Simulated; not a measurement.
# States layer by layer in three layers of ZrSi₂N₄

The density of states of three layers of ZrSi₂N₄, projected onto the atoms of each layer (LDA, 24 × 24 k-points in the plane). Symbols along the top name the layers, the dashed line is the valence edge. The brightest or darkest 1 % of values share one colour.

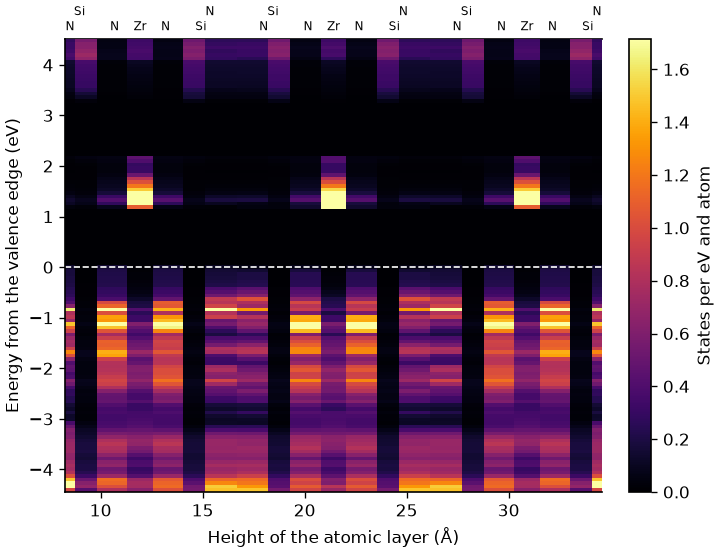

On this mesh of k-points the gap is 1.18 eV, and no layer has states in it. In the top 1 eV of the valence band six of the N layers have the most states per atom (0.58 per eV), in the lowest 1 eV of the conduction band the Zr layers at 11.9, 21.4 and 30.9 Å (1.46). The sheet is a model: the run doesn't tell whether it can be made.

Unless a measurement is named, the values are calculated.

Cost of the run (SCF and DOS, LDA, ZrSi2N4, 21 atoms, k-mesh 24×24×1, cutoff 420 eV): 94 s of wall time on 4 threads of Arm Neoverse V2, shared host.
